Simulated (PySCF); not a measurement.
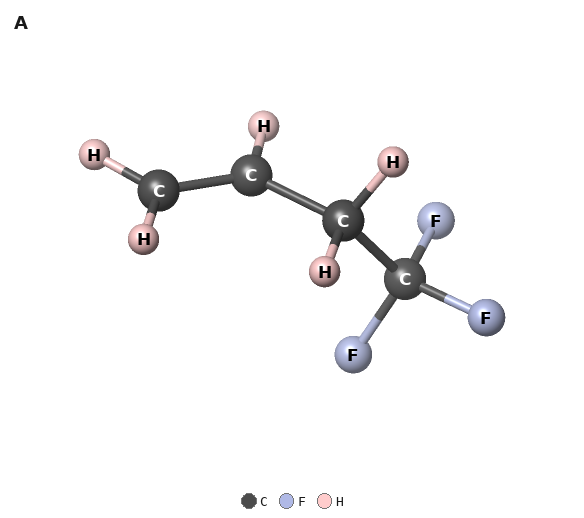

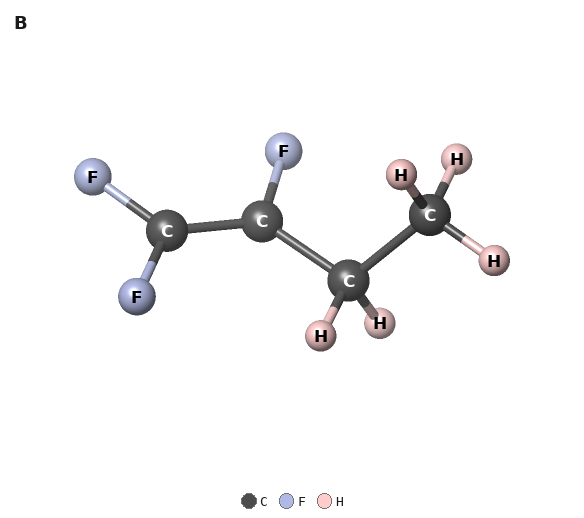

2 stationary structures of one formula. Geometries: PBE0-D3(BJ)/def2-SVP. Electronic energies: PBE0-D3(BJ)/def2-SVP (PySCF 2.14.0), without zero-point energy. No frequency run is at hand to confirm each as a minimum. Each is one conformer, not always the lowest.

### Are they conformers, stereoisomers or constitutional isomers?

They are constitutional isomers of C4H5F3: A `C=CCC(F)(F)F`, B `CCC(F)=C(F)F`.

### Rank them by energy, lowest first.

A is lowest; B lies 20.6 kcal/mol above it.

Time and hardware: of two timed runs behind this (PBE0-D3(BJ)/def2-SVP geometry optimisation), the shorter needed 44 s of wall time and the longer 47 s, on one thread of Arm Neoverse V2 or Intel Xeon Platinum 8488C. Shared hosts.
